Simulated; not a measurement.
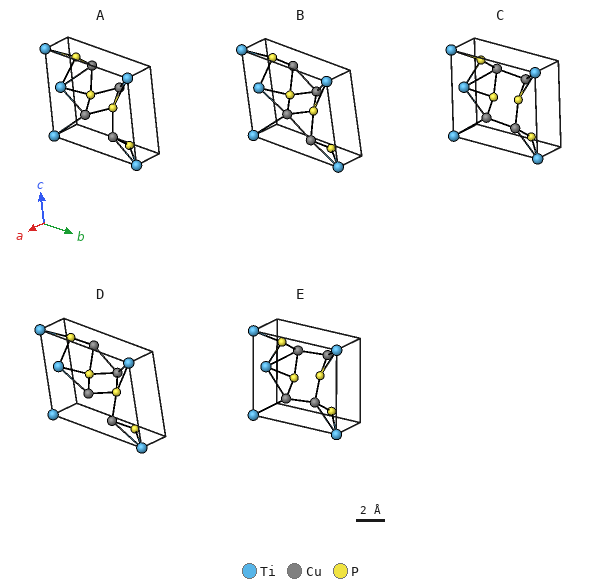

5 geometries from one relaxation of crystalline TiCu2P2 (built on the CaGa2As2-166 type type), in shuffled order. A ball-and-stick model of the cell of the calculation, reduced to other axes, seen slightly off an axis. Lengths and directions refer to the drawn axes.

Case: shaken.

Level of theory: DFT, PBEsol, plane waves, PAW. (plane-wave cutoff 420 eV; k-point mesh 4 × 6 × 6; occupations fermi dirac; smearing width 0.05 eV; no spin polarisation; cell and atoms relaxed; force threshold 0.01 eV/Å; at most 120 steps)

Put them in the order of the run, from the start to the converged end.

E, C, A, B, D. They are steps 0, 2, 4, 6, 14, at +197 meV per atom, +167 meV per atom, +110 meV per atom, +25.7 meV per atom relative to the last. A Cu atom moves most relative to the cell: 0.78 Å roughly along [−1 −1 −2]. By element the largest moves are Cu 0.78 Å, P 0.54 Å, Ti 0.06 Å. The volume changes by −2.6 %, with a 3.749 → 3.681 Å (−1.8 %), b 6.316 → 6.977 Å (+10.5 %), c 6.372 → 6.378 Å (+0.1 %), α 100.2° → 117.2°, β 90.3° → 90.0°, γ 105.7° → 105.3°. Near-neighbour distances that change, for instance: Cu–P 3.528 → 2.371 Å, Cu–P 3.501 → 2.370 Å, Cu–P 3.457 → 2.370 Å, Cu–Ti 2.669 → 3.023 Å. New bonds form, among them: Cu–P (3.46 → 2.37 Å), Cu–P (3.50 → 2.37 Å), Cu–P (3.53 → 2.37 Å). Among the angles between lasting bonds that change: Ti–Cu–Cu 130.8° → 172.1°, Cu–Cu–P 97.9° → 56.7°, Cu–Cu–Ti 131.9° → 172.1°. The space group (tolerance 0.01 Å) goes from P1 (No. 1) to P-3m1 (No. 164). After 12 accepted moves (14 points after the start) the energy has fallen by 197 meV per atom. The largest force component goes from 1.1 to 0.0014 eV/Å. The pressure goes from 5.14 to −0.01 GPa. At 2 points the geometry stayed and the basis and grid were re-selected for the new cell (energy shift of 6.7 meV per atom at most each time). Cost: 21 min on 2 threads of AMD EPYC (Zen 3) (shared host), peak memory 1.1 GiB.
